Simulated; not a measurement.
## Electronic structure of CH₄KN in real space

The calculation's input:

```
crystal:
  periodic: [false, false, false]
  atoms:
    - {symbol: C, position_ang: [-0.614861, -3.286854, -0.642903]}
    - {symbol: K, position_ang: [-0.716787, -3.074618, -3.210954]}
    - {symbol: "N", position_ang: [-0.450634, -1.803092, -0.917230]}
    - {symbol: H, position_ang: [-1.688735, -3.432350, -0.430200]}
    - {symbol: H, position_ang: [-0.084760, -3.583645, 0.275508]}
    - {symbol: H, position_ang: [-0.870255, -1.210033, -0.191057]}
    - {symbol: H, position_ang: [0.545658, -1.585574, -0.872719]}
basis:
  gaussian:
    orbitals: def2-TZVPD
hamiltonian:
  xc: pbe0
output: {forces: true, orbitals: {seedname: orbitals}}
```

Launched as:

```sh
dft run input.yaml --threads 1 --pin off --max-ram 2610MiB --events-out events.jsonl --progress --plain --runs-dir runs
```

Geometry: B3LYP/6-31G*.

Computed with isolated molecule in a Gaussian basis; Kohn-Sham density functional theory, functional PBE0.

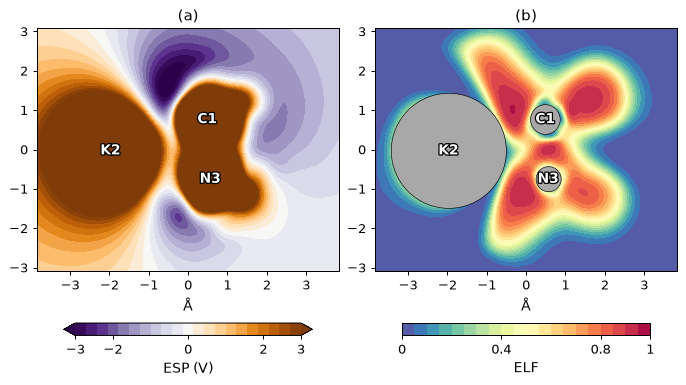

Figure 1. (a) electrostatic potential; (b) ELF on the plane of atoms C1, N3 and K2. Grey discs cover the atomic cores in the ELF map.

**Read the bonding off the picture.**

- The plane passes through C, K and N nuclei.
- C–N (1.52 Å): the ELF peaks at about 0.90 between the atoms, as expected for a covalent bond.
- C–K (2.58 Å): the ELF peaks at about 0.85 in the valence shell of C, 0.7 Å from its nucleus, and is about 0.10 at the midpoint.
- K–N (2.64 Å): the ELF is about 0.05 at the midpoint.
- In this plane, outside the dense part of the molecule, the potential is most negative (−3.5 V) near C1.

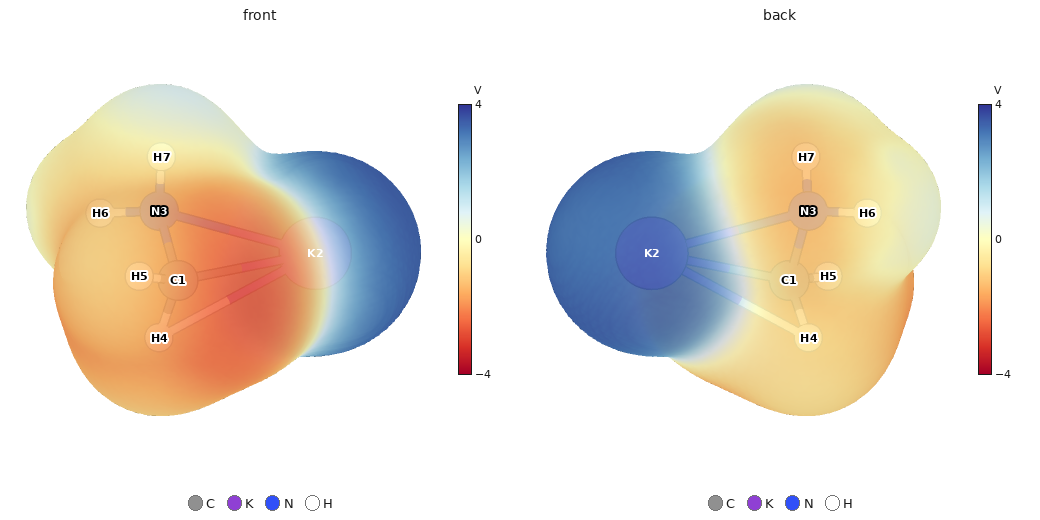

Figure 2. The electrostatic potential painted on the density surface at 0.002 e/bohr³, seen from the front and from behind; red is negative and blue positive.

**Describe the electrostatic potential map.**

The most negative region (about −2.6 V) lies over C1, the most positive (about +3.5 V) over K2.

**What dipole moment does the calculation give?**

Its dipole moment is 6.38 D.

Run time: the run behind this (7 atoms in its input) took 6 s on one thread of Arm Neoverse V1. The host was shared, and the program was a development build.
